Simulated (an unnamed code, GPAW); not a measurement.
# 2H-CrOSe bilayer, AA: converging a work function, part 2 of 3

How do cutoff, mesh, smearing and the dipole layer change the work function of 2H-CrOSe bilayer, AA?

GPAW 26.7.0 and the unnamed code; unnamed-code plane waves; layer without images along its normal, relaxation of atoms and in-plane cell, with D3(BJ) dispersion (the session's first sound run).

So far. Step 2 (Relaxation): The relaxation lowered the energy of the cell by 0.0952 eV.

### Step 3. The slab's potential

The work function is the vacuum plateau of the electrostatic potential less the Fermi level; a dipole layer lets the two faces have plateaus of their own.

This step: GPAW, PAW setups; slab in vacuum (GPAW 26.7.0).

The cell differs from the one that the last finished run ended in (c 40.750 → 22.552 Å).

run.py

```python
import json
import numpy as np
from ase import Atoms
from gpaw import GPAW, PW

slab = Atoms(
    ['Se', 'Cr', 'O', 'Se', 'Cr', 'O'],
    positions=[
        [-0.00000, 1.67481, 7.00000],
        [-0.00000, 0.00000, 8.71440],
        [-0.00000, 1.67481, 9.73399],
        [-0.00000, 1.67481, 12.82699],
        [0.00000, 0.00000, 14.56024],
        [-0.00000, 1.67481, 15.55235]],
    cell=[[2.90086, -0.0, -0.0], [-1.45043, 2.51222, -0.0], [-0.0, -0.0, 22.5524]],
    pbc=[True, True, False])

slab.calc = GPAW(mode=PW(500), xc='PBE', kpts={'size': (12, 12, 1), 'gamma': True},
                 occupations={'name': 'fermi-dirac', 'width': 0.05}, nbands='160%',
                 convergence={'density': 1e-05}, maxiter=200,
                 poissonsolver={'dipolelayer': 'xy'},
                 symmetry={'tolerance': 1e-3}, txt='slab.txt')
result = {}
energy = slab.get_potential_energy()
fermi = slab.calc.get_fermi_level()
v = slab.calc.get_electrostatic_potential().mean((0, 1)) - fermi
n = slab.calc.get_pseudo_density().mean((0, 1))
L = slab.cell[2, 2]
z = np.arange(len(v)) * L / len(v)
low, high = slab.positions[:, 2].min(), slab.positions[:, 2].max()
below, above = np.interp([low - 4.8, high + 4.8], z, v)
slopes = [np.interp(x, z, np.gradient(v, z)) for x in (low - 4.8, high + 4.8)]
eps = np.array([[slab.calc.get_eigenvalues(k, s) for k in range(len(slab.calc.get_ibz_k_points()))]
                for s in range(slab.calc.get_number_of_spins())]) - fermi
top, bottom = eps[eps < 0].max(), eps[eps > 0].min()
dipole = slab.get_dipole_moment()[2]
print(f'energy {energy:.4f} eV, Fermi level {fermi:.4f} eV, dipole {dipole:.5f} e A')
print(f'potential 4.8 A off the faces, from the Fermi level: lower {below:.4f} eV, upper {above:.4f} eV')
print(f'slope of the potential there: lower {slopes[0]:.5f}, upper {slopes[1]:.5f} eV/A')
print(f'nearest levels on the mesh: {top:.4f} and {bottom:.4f} eV')
print('magnetic moment', round(slab.get_magnetic_moment(), 3))
result.update(energy=energy, fermi=fermi, dipole=dipole, below=below, above=above, slopes=slopes, edges=[top, bottom],
              z=z.tolist(), v=v.tolist(), n=n.tolist(), positions=slab.positions.tolist(),
              forces=slab.get_forces(apply_constraint=False).tolist(), moments=slab.get_magnetic_moments().tolist())
json.dump(result, open('result.json', 'w'))
```

The run is started by

```sh
OMP_NUM_THREADS=1 OPENBLAS_NUM_THREADS=1 python run.py
```

The log of the run:

```text
energy -40.5208 eV, Fermi level 1.4532 eV, dipole -0.11326 e A
potential 4.8 A off the faces, from the Fermi level: lower 3.8198 eV, upper 6.6537 eV
slope of the potential there: lower -0.00009, upper 0.00202 eV/A
nearest levels on the mesh: -0.0586 and 0.0232 eV
magnetic moment 0.0
```

This step gave:

```yaml
dipole_along_the_normal: -0.1133 e·Å
levels_nearest_the_fermi_level_on_the_mesh: -0.05861, 0.02317 eV from the Fermi level
upper_work_function: 6.654 eV
lower_work_function: 3.820 eV
```

The electrostatic potential energy of an electron (without an applied field's), less the Fermi level, planar mean oscillates, so the rows of the table below give means over windows of 1.5 Å about each position, cut where the curve ends. Its maxima inside the range that stand out by 2 % of the span (Å: eV): 7.9: -5.56, 9.4: -9.19, 10.8: 4.89, 13.7: -5.17, 15.2: -9.64, 22.0: 6.66. Its minima: 7.0: -28.8, 8.7: -18.5, 9.7: -12.3, 12.9: -28.7, 14.6: -18.4, 15.5: -12.4.

Electrostatic potential energy of an electron (without an applied field's), less the Fermi level, planar mean against z; means over each step:

```csv
z (Å),"electrostatic potential energy of an electron (without an applied field's), less the Fermi level, planar mean (eV)"
0.75,4.00
2.25,3.82
3.75,3.81
5.25,3.05
6.75,-15.7
8.25,-11.7
9.75,-6.49
11.25,3.37
12.75,-16.5
14.25,-11.8
15.75,-4.28
17.25,6.50
18.75,6.65
20.25,6.65
21.75,6.55
```

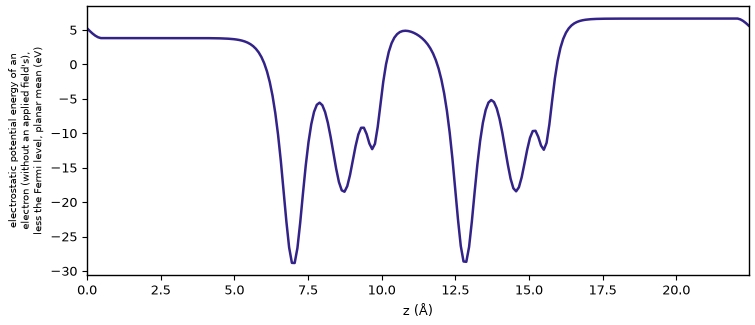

Electrostatic potential energy of an electron (without an applied field's), less the Fermi level, planar mean, plotted against z.

The pseudo valence density, planar mean oscillates, so the rows of the table below give means over windows of 2 Å about each position, cut where the curve ends. Its maxima inside the range that stand out by 2 % of the span (Å: e/Å³): 6.6: 0.489, 7.5: 0.548, 8.8: 0.658, 9.8: 1.01, 12.4: 0.488, 13.3: 0.543, 14.7: 0.668, 15.6: 1.01. Its minima: 7.0: 0.259, 8.1: 0.413, 9.0: 0.609, 11.1: 0.0311, 12.8: 0.258, 13.9: 0.406, 14.8: 0.629.

Pseudo valence density, planar mean against z; means over each step:

```csv
z (Å),"pseudo valence density, planar mean (e/Å³)"
2,4.1e-6
4,0.00149
6,0.206
8,0.501
10,0.531
12,0.232
14,0.524
16,0.473
18,0.00138
20,2.1e-6
```

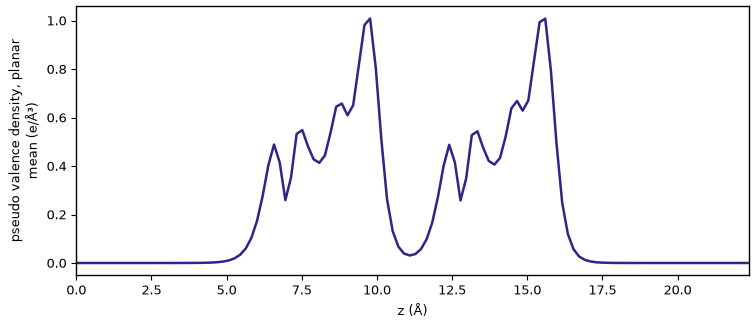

Pseudo valence density, planar mean against z.

Force by atom:

```csv
atom,x (eV/Å),y (eV/Å),z (eV/Å),size
Se1,0.000,0.000,-0.216,0.216
Cr2,0.000,0.000,-0.205,0.205
O3,0.000,0.000,0.296,0.296
Se4,0.000,0.000,-0.077,0.077
Cr5,0.000,0.000,-0.122,0.122
O6,0.000,0.000,0.371,0.371
```

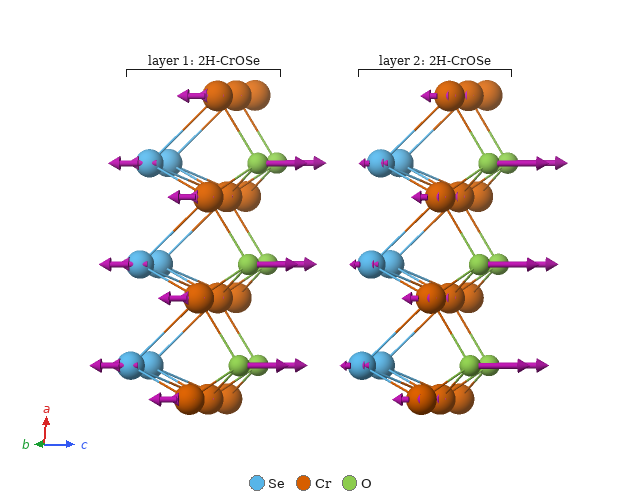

Force as arrows, the longest 0.371 eV/Å. Bonds to atoms that aren't drawn are left out. 3×2×1 cells are drawn. Some periodic images of atoms are drawn too.

The potential is flat to 0.002 eV/Å where it is read, so the vacuum is wide enough. The geometry is the other program's minimum (found with a dispersion term); here the largest force on a free atom is 0.37 eV/Å.

### Step 4. Cutoff 200

The cutoff limits how sharply the smooth valence waves can vary, which tells mostly near the atoms.

run.py: that of step 3 with these lines changed.

```diff
@@ -17,3 +17,3 @@
 
-slab.calc = GPAW(mode=PW(500), xc='PBE', kpts={'size': (12, 12, 1), 'gamma': True},
+slab.calc = GPAW(mode=PW(200), xc='PBE', kpts={'size': (12, 12, 1), 'gamma': True},
                  occupations={'name': 'fermi-dirac', 'width': 0.05}, nbands='160%',
```

The log of the run:

```text
energy 4.3833 eV, Fermi level 1.9572 eV, dipole -0.06889 e A
potential 4.8 A off the faces, from the Fermi level: lower 3.9213 eV, upper 5.7930 eV
slope of the potential there: lower -0.00212, upper 0.03010 eV/A
nearest levels on the mesh: -0.0100 and 0.0116 eV
magnetic moment 0.0
```

The run finished. A setting was moved off its sound value on purpose, so it serves as a test and not as the result.

The fault put into the input: a cutoff under that of the base run: the energy of the cell lies 45 eV from the base value, and the vacuum potential tilts (ecut = 200).

The two runs compared:

```csv
quantity,this run,sound run,difference
dipole along the normal (e·Å),-0.068886,-0.11326,0.0444
```

The two runs differ clearly in the dipole along the normal: -0.0689 e·Å against -0.113 e·Å.

### Step 5. Cutoff 300

The cutoff limits how sharply the smooth valence waves can vary, which tells mostly near the atoms.

run.py: that of step 4 with these lines changed.

```diff
@@ -17,3 +17,3 @@
 
-slab.calc = GPAW(mode=PW(200), xc='PBE', kpts={'size': (12, 12, 1), 'gamma': True},
+slab.calc = GPAW(mode=PW(300), xc='PBE', kpts={'size': (12, 12, 1), 'gamma': True},
                  occupations={'name': 'fermi-dirac', 'width': 0.05}, nbands='160%',
```

The log of the run:

```text
energy -27.2517 eV, Fermi level 1.6141 eV, dipole -0.09922 e A
potential 4.8 A off the faces, from the Fermi level: lower 3.8350 eV, upper 6.3645 eV
slope of the potential there: lower 0.00075, upper 0.00955 eV/A
nearest levels on the mesh: -0.0345 and 0.0005 eV
magnetic moment 0.0
```

The run finished. A setting was moved off its sound value on purpose, so it serves as a test and not as the result.

The fault put into the input: a cutoff under that of the base run: the energy of the cell lies 13 eV from the base value (ecut = 300).

Side by side:

```csv
quantity,this run,sound run,difference
dipole along the normal (e·Å),-0.099217,-0.11326,0.0140
upper work function (eV),6.3645,6.6537,-0.289
lower work function (eV),3.8350,3.8198,0.0152
```

The two runs differ clearly in the dipole along the normal: -0.0992 e·Å against -0.113 e·Å.

### Step 6. Cutoff 700: ecut = 700

The cutoff limits how sharply the smooth valence waves can vary, which tells mostly near the atoms.

run.py: that of step 5 with these lines changed.

```diff
@@ -17,3 +17,3 @@
 
-slab.calc = GPAW(mode=PW(300), xc='PBE', kpts={'size': (12, 12, 1), 'gamma': True},
+slab.calc = GPAW(mode=PW(700), xc='PBE', kpts={'size': (12, 12, 1), 'gamma': True},
                  occupations={'name': 'fermi-dirac', 'width': 0.05}, nbands='160%',
```

The log of the run:

```text
energy -41.3854 eV, Fermi level 1.4471 eV, dipole -0.11396 e A
potential 4.8 A off the faces, from the Fermi level: lower 3.8217 eV, upper 6.6595 eV
slope of the potential there: lower -0.00032, upper 0.00045 eV/A
nearest levels on the mesh: -0.0583 and 0.0236 eV
magnetic moment 0.0
```

Numbers from this step:

- dipole along the normal: -0.1140 e·Å
- levels nearest the Fermi level on the mesh: -0.05830, 0.02364 eV from the Fermi level
- upper work function: 6.660 eV
- lower work function: 3.822 eV

The electrostatic potential energy of an electron (without an applied field's), less the Fermi level, planar mean oscillates, so the rows of the table below give means over windows of 2 Å about each position, cut where the curve ends. Its maxima inside the range that stand out by 2 % of the span (Å: eV): 7.9: -5.56, 9.3: -9.06, 10.8: 4.89, 13.7: -5.20, 15.1: -9.60, 22.1: 6.66. Its minima: 7.0: -29.1, 8.7: -18.5, 9.7: -12.2, 12.8: -28.9, 14.6: -18.4, 15.5: -12.3.

The electrostatic potential energy of an electron (without an applied field's), less the Fermi level, planar mean by z; means over each step:

```csv
z (Å),"electrostatic potential energy of an electron (without an applied field's), less the Fermi level, planar mean (eV)"
0,4.09
2,3.82
4,3.79
6,-5.01
8,-14.2
10,-3.67
12,-7.22
14,-12.6
16,-1.62
18,6.64
20,6.66
22,6.55
```

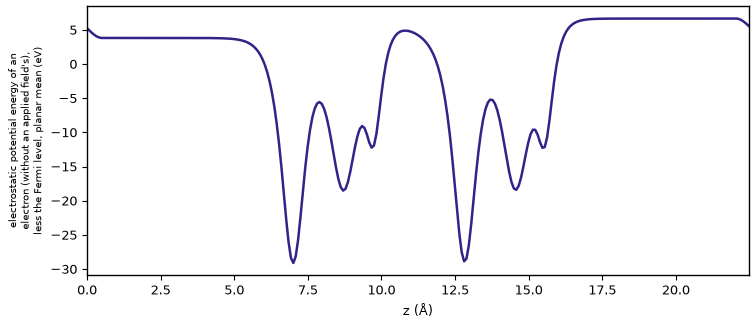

Electrostatic potential energy of an electron (without an applied field's), less the Fermi level, planar mean against z.

The pseudo valence density, planar mean oscillates, so the rows of the table below give means over windows of 2.5 Å about each position, cut where the curve ends. Its maxima inside the range that stand out by 2 % of the span (Å: e/Å³): 6.6: 0.491, 7.4: 0.558, 8.7: 0.661, 9.7: 1.02, 12.4: 0.488, 13.2: 0.549, 14.7: 0.668, 15.5: 1.02. Its minima: 6.9: 0.272, 8.1: 0.413, 9.0: 0.610, 11.1: 0.0310, 12.9: 0.275, 13.9: 0.406, 14.8: 0.633.

The pseudo valence density, planar mean by z; means over each step:

```csv
z (Å),"pseudo valence density, planar mean (e/Å³)"
2.5,2.7e-5
5.0,0.0478
7.5,0.455
10.0,0.492
12.5,0.327
15.0,0.635
17.5,0.0191
20.0,2.0e-6
```

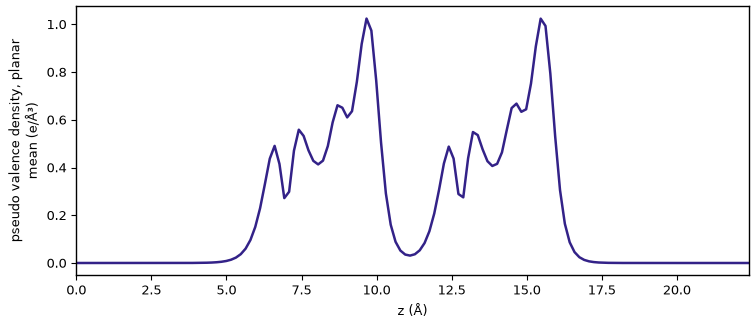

Pseudo valence density, planar mean against z.

Force by atom:

```csv
atom,x (eV/Å),y (eV/Å),z (eV/Å),size
Se1,0.000,0.000,-0.216,0.216
Cr2,0.000,0.000,-0.173,0.173
O3,0.000,0.000,0.248,0.248
Se4,0.000,0.000,-0.079,0.079
Cr5,0.000,0.000,-0.091,0.091
O6,0.000,0.000,0.313,0.313
```

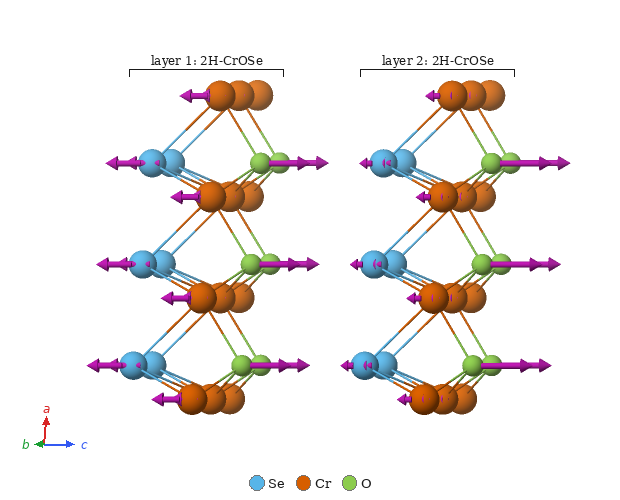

Force as arrows, the longest 0.313 eV/Å. Bonds to atoms that aren't drawn are left out. 3×2×1 cells are drawn. Some periodic images of atoms are drawn too.

The upper face's work function is 6.660 eV, against 6.654 eV in the first plane-wave PBE run at this geometry.

### Step 7. K mesh 4×4

The mesh in the plane samples the bands: a metal's Fermi level needs it dense, and band edges must lie on it.

run.py: that of step 6 with these lines changed.

```diff
@@ -17,3 +17,3 @@
 
-slab.calc = GPAW(mode=PW(700), xc='PBE', kpts={'size': (12, 12, 1), 'gamma': True},
+slab.calc = GPAW(mode=PW(500), xc='PBE', kpts={'size': (4, 4, 1), 'gamma': True},
                  occupations={'name': 'fermi-dirac', 'width': 0.05}, nbands='160%',
```

The log of the run:

```text
energy -40.5934 eV, Fermi level 1.5668 eV, dipole -0.11123 e A
potential 4.8 A off the faces, from the Fermi level: lower 3.7358 eV, upper 6.5193 eV
slope of the potential there: lower -0.00009, upper 0.00202 eV/A
nearest levels on the mesh: -0.0787 and 0.0987 eV
magnetic moment 0.0
```

The run finished with changed settings (kpts = [4, 4]); it serves as a test.

Side by side:

```csv
quantity,this run,sound run,difference
dipole along the normal (e·Å),-0.11123,-0.11326,0.00203
upper work function (eV),6.5193,6.6537,-0.134
lower work function (eV),3.7358,3.8198,-0.0840
```

One result that differs is the lower work function, 3.74 eV against 3.82 eV.

### Step 8. K mesh 7×7

The mesh in the plane samples the bands: a metal's Fermi level needs it dense, and band edges must lie on it.

run.py: that of step 7 with these lines changed.

```diff
@@ -17,3 +17,3 @@
 
-slab.calc = GPAW(mode=PW(500), xc='PBE', kpts={'size': (4, 4, 1), 'gamma': True},
+slab.calc = GPAW(mode=PW(500), xc='PBE', kpts={'size': (7, 7, 1), 'gamma': True},
                  occupations={'name': 'fermi-dirac', 'width': 0.05}, nbands='160%',
```

The log of the run:

```text
energy -40.5104 eV, Fermi level 1.4488 eV, dipole -0.11424 e A
potential 4.8 A off the faces, from the Fermi level: lower 3.8173 eV, upper 6.6755 eV
slope of the potential there: lower -0.00009, upper 0.00202 eV/A
nearest levels on the mesh: -0.0512 and 0.0228 eV
magnetic moment 0.0
```

The run finished with changed settings (kpts = [7, 7]); it serves as a test.

Side by side:

```csv
quantity,this run,sound run,difference
dipole along the normal (e·Å),-0.11424,-0.11326,-9.8e-4
upper work function (eV),6.6755,6.6537,0.0219
lower work function (eV),3.8173,3.8198,-0.00250
```

### Step 9. K mesh 18×18: kpts = [18, 18]

The mesh in the plane samples the bands: a metal's Fermi level needs it dense, and band edges must lie on it.

run.py: that of step 8 with these lines changed.

```diff
@@ -17,3 +17,3 @@
 
-slab.calc = GPAW(mode=PW(500), xc='PBE', kpts={'size': (7, 7, 1), 'gamma': True},
+slab.calc = GPAW(mode=PW(500), xc='PBE', kpts={'size': (18, 18, 1), 'gamma': True},
                  occupations={'name': 'fermi-dirac', 'width': 0.05}, nbands='160%',
```

The log of the run:

```text
energy -40.5206 eV, Fermi level 1.4586 eV, dipole -0.11285 e A
potential 4.8 A off the faces, from the Fermi level: lower 3.8184 eV, upper 6.6422 eV
slope of the potential there: lower -0.00009, upper 0.00202 eV/A
nearest levels on the mesh: -0.0169 and 0.0158 eV
magnetic moment 0.0
```

This step gave:

```yaml
dipole_along_the_normal: -0.1128 e·Å
levels_nearest_the_fermi_level_on_the_mesh: -0.01693, 0.01583 eV from the Fermi level
upper_work_function: 6.642 eV
lower_work_function: 3.818 eV
```

The upper face's work function is 6.642 eV, against 6.654 eV in the first plane-wave PBE run at this geometry.

### Step 10. Scheme Methfessel-Paxton of order 0 (Gaussian), smearing 0.1

Smearing changes the occupations near the Fermi level, and with them the level itself. Smearing helps the SCF of a metal converge, but it blurs occupations at band edges near the Fermi level.

run.py: that of step 9 with these lines changed.

```diff
@@ -17,4 +17,4 @@
 
-slab.calc = GPAW(mode=PW(500), xc='PBE', kpts={'size': (18, 18, 1), 'gamma': True},
-                 occupations={'name': 'fermi-dirac', 'width': 0.05}, nbands='160%',
+slab.calc = GPAW(mode=PW(500), xc='PBE', kpts={'size': (12, 12, 1), 'gamma': True},
+                 occupations={'name': 'methfessel-paxton', 'width': 0.1}, nbands='160%',
                  convergence={'density': 1e-05}, maxiter=200,
```

The log of the run:

```text
energy -40.5209 eV, Fermi level 1.4602 eV, dipole -0.11359 e A
potential 4.8 A off the faces, from the Fermi level: lower 3.8086 eV, upper 6.6508 eV
slope of the potential there: lower -0.00009, upper 0.00202 eV/A
nearest levels on the mesh: -0.0656 and 0.0139 eV
magnetic moment 0.0
```

Numbers from this step:

```yaml
dipole_along_the_normal: -0.1136 e·Å
levels_nearest_the_fermi_level_on_the_mesh: -0.06556, 0.01388 eV from the Fermi level
upper_work_function: 6.651 eV
lower_work_function: 3.809 eV
```

The upper face's work function is 6.651 eV, against 6.654 eV in the first plane-wave PBE run at this geometry.

(Part 2 of 3 ends here.)

[Logs are printed without paths, hosts, clocks, repeated set-up lines and the standing remarks that a program may print on its own settings, such as how far it seeks lower states.]

[Hosts, paths, dates, database ids (printed as entryN), source tags and the programs' standing remarks are cut or masked in the printed files.]
